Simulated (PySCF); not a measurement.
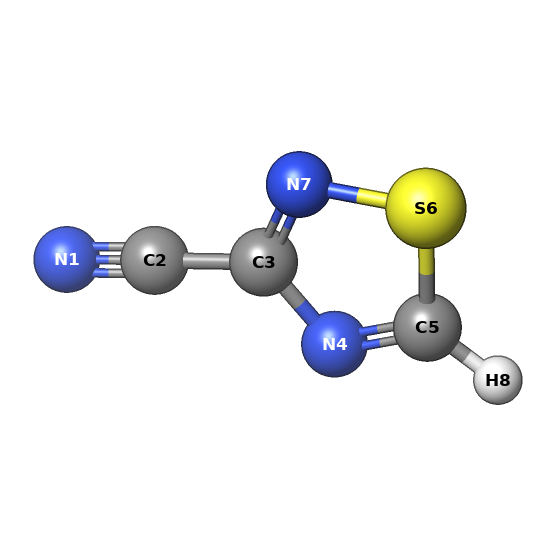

The geometry was computed by an optimisation with GFN2-xTB. No frequency run is at hand to confirm it as a minimum. Method: B3LYP/pcJ-1 indirect spin-spin coupling, non-relativistic, gas phase (PySCF 2.14.0). Isotopes: 13C, 1H, 15N, 33S.

Give the spin–spin coupling constants of these pairs, with the number of bonds between them: C5/H8, N1/C3, N4/S6, C2/C5, C2/S6, C3/H8.

```tsv
pair	bonds apart	J (Hz)
C5, H8	1	225.3
N1, C3	2	1.9
N4, S6	2	2.7
C2, C5	3	7.4
C2, S6	3	1.4
C3, H8	3	19.2
```

Timing: the B3LYP/pcJ-1 indirect spin-spin coupling run behind this (8 atoms in its input) needed 27 s of wall time on one thread (processor not recorded).
